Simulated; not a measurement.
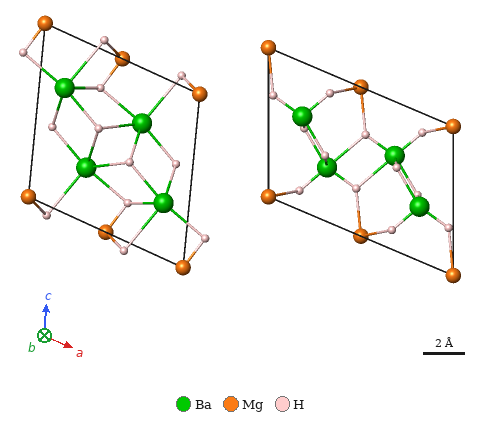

Two geometries of a crystal of Ba$_{2}$MgH$_{6}$ (built on the V2CdO6-12 type type), drawn at one scale. One is the start of a relaxation, the other its converged end. A ball-and-stick model of the conventional cell (2 times the calculation's cell), seen along the b axis. Lengths and directions refer to the drawn axes.

These are results of DFT, PBEsol, plane waves, PAW, not measurements. Set-up: plane-wave cutoff 420 eV; k-point mesh 6 × 6 × 4; occupations fermi dirac; smearing width 0.03 eV; no spin polarisation; cell and atoms relaxed; force threshold 0.01 eV/Å; at most 120 steps.

Question: Which geometry has the lower energy?

Answer: The left one is the relaxed one. Over 18 accepted moves (22 points after the start) the energy falls by 11.234 eV per cell of the calculation. The largest force component goes from 5.1 to 0.0014 eV/Å. Pressure: 24.18 GPa at the start and 0.00 GPa at the end. The line search rejected the trial steps at points 14, 18 of the run. The SCF was repeated twice at an unchanged geometry on a basis and grid sized afresh for the cell, which shifted the energy by 18.2 meV per cell of the calculation at most. The largest moves relative to the cell, 1.65 Å, are those of H atoms. Largest moves by element: H 1.65 Å, Ba 0.60 Å. Mg stays in place. The drawn cell changes as follows: a 9.989 → 8.455 Å (−15.4 %), b 3.773 → 3.572 Å (−5.3 %), c 7.411 → 8.662 Å (+16.9 %), β 113.1° → 109.1°; the volume changes by −3.8 %. Some distances before and after: Ba–H 2.511 → 4.025 Å, Ba–H 1.795 → 3.086 Å, Ba–H 4.179 → 2.899 Å, Ba–H 3.776 → 2.519 Å. New bonds form: Ba–H (3.78 → 2.52 Å), Ba–H (3.95 → 2.81 Å), Ba–H (4.18 → 2.90 Å). Bonds break: Ba–H (2.51 → 4.02 Å). Among the angles between lasting bonds that change: Ba–H–Ba 145.1° → 82.5°, H–Ba–H 145.1° → 82.5°, H–Ba–H 156.1° → 170.2°. The space group stays C2/m (No. 12). The run took 69 s on 4 threads of Intel(R) Xeon(R) Platinum 8259CL CPU @ 2.50GHz (Skylake/Cascade Lake), with other jobs on the host, peak memory 0.62 GiB.
